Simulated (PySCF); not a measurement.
**C₄H₁₂NPSi (SMILES CC(C)/C=N/[SiH2]P): density, localisation and related maps**

The calculation's input:

```
{"job": {"kind": "nmr", "xc": "PBE0", "basis": "pcSseg-1"}, "charge": 0, "multiplicity": 1}
C     -1.600035     1.164227    -1.138711
C     -1.371097    -0.255789    -0.610114
C     -2.609335    -0.766263     0.123996
C     -0.193146    -0.223665     0.313423
N      0.923074    -0.680163    -0.021691
Si     2.501795    -0.751657     0.624674
P      3.627354     0.702384    -0.666915
H     -1.793636     1.851013    -0.316895
H     -0.723719     1.509039    -1.682004
H     -2.455487     1.178960    -1.809880
H     -1.133337    -0.914804    -1.449390
H     -2.448989    -1.778454     0.487223
H     -3.466698    -0.770585    -0.544719
H     -2.838342    -0.125529     0.973189
H     -0.384489     0.249482     1.285899
H      2.946846    -2.107998     0.313928
H      2.705499    -0.465771     2.056005
H      3.450578     1.790860     0.170664
H      4.853361     0.403965    -0.100979
```

Command:

```sh
OMP_NUM_THREADS=1 python probes_run.py task.json out
```

Geometry: GFN2-xTB.

Level of theory: PBE0/pcSseg-1, SCF density, gas phase, non-relativistic (PySCF 2.14.0).

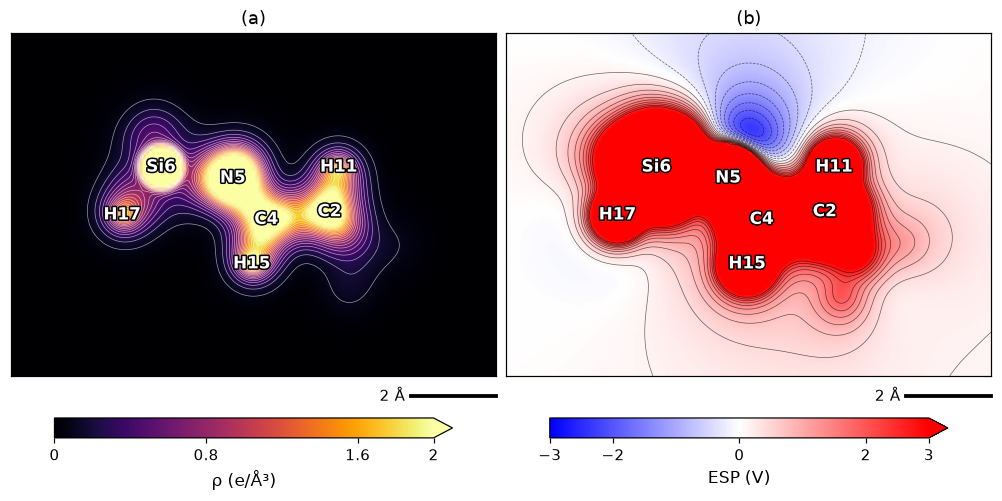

Figure 1. (a) total electron density; (b) electrostatic potential on the plane of atoms N5, C4 and H15.

Interpret the plot.

Answer. The plane passes through C, N, Si and H nuclei. C–N (1.25 Å): the density is about 2.8 e/Å³ at the midpoint. C–C (1.50 Å): ρ is about 1.8 e/Å³ halfway. Si–N (1.71 Å): the density is about 1.1 e/Å³ at the midpoint. C–H (1.09 Å): ρ at the midpoint is about 2 e/Å³. Si–H (1.47 Å): ρ is about 0.8 e/Å³ halfway. In this plane, outside the dense part of the molecule, the potential is most negative (−2.3 V) near N5.

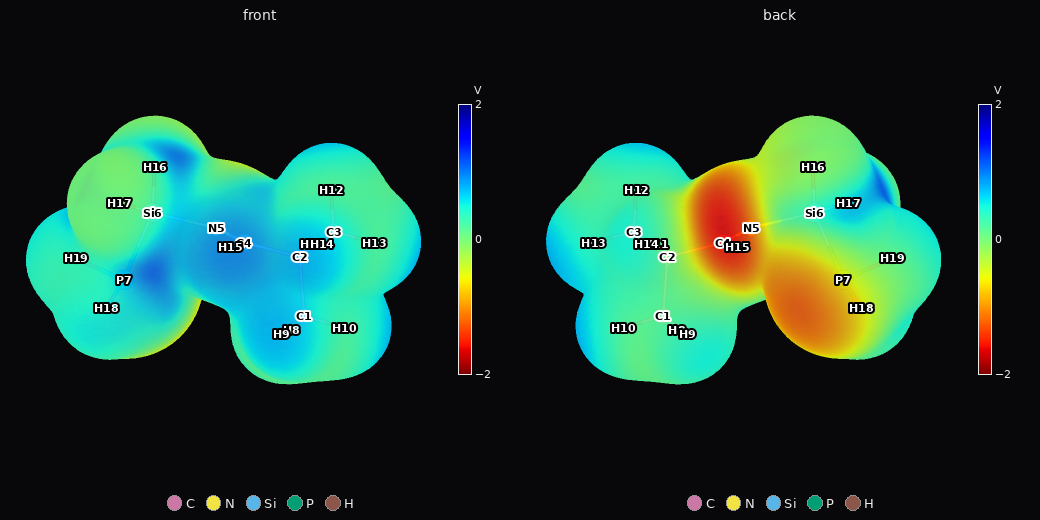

Figure 2. The molecular electrostatic potential painted on the density surface at 0.002 e/bohr³, seen from the front and from behind; the colour scale runs from red (negative) to blue (positive).

Which sites attract a positive test charge, and which a negative one?

Answer. A positive charge is drawn to the negative regions and a negative charge to the positive ones. The most negative region (about −1.5 V) lies over N5, the most positive (about +1.0 V) over Si6. N5 is a likely acceptor of a hydrogen bond.

Cost: the PBE0/pcSseg-1 NMR shielding run behind this (19 atoms in its input) needed 39 s of wall time on one thread of Arm Neoverse V1, with a peak memory of 0.85 GiB. The host was shared with other jobs, which can slow a run.
